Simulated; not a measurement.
# Layer-resolved density of states of Au(511)

The density of states of Au(511), projected onto the atoms of each layer (PBE-D3(BJ), 22 × 8 k-points in the plane). Symbols along the top name the layers, the dashed line is the Fermi level. The brightest or darkest 1 % of values share one colour.

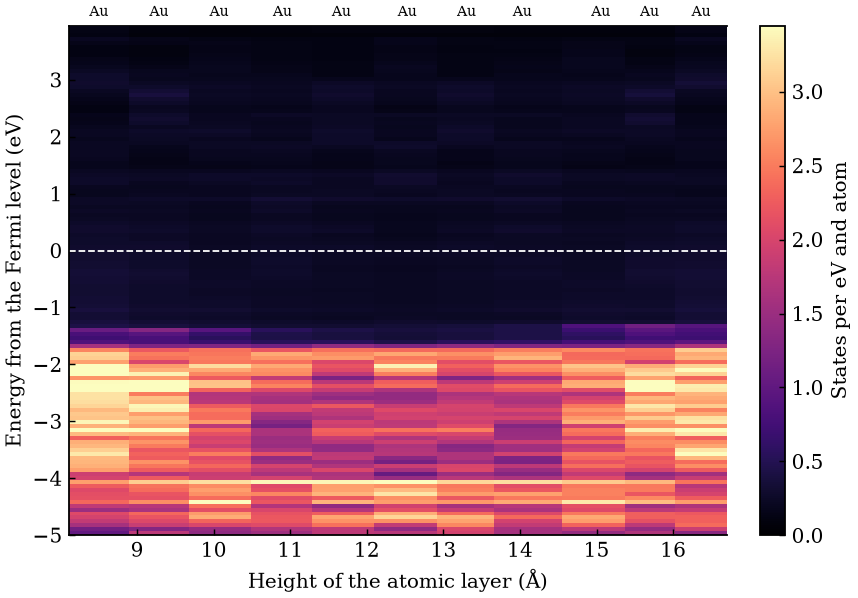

Within 1 eV of the Fermi level the lowest layer holds 0.29 states per eV and atom, the topmost 0.28 and the middle one 0.21. Near the lower face the layers keep the bulk's spacing, near the upper one they are relaxed. Spin–orbit coupling is left out.

Values given without a source come from calculations.

Cost of the run (SCF and DOS, PBE-D3(BJ), Au, 11 atoms, k-mesh 22×8×1, cutoff 420 eV): 4.3 min of wall time on 4 threads of Arm Neoverse V2, shared host.
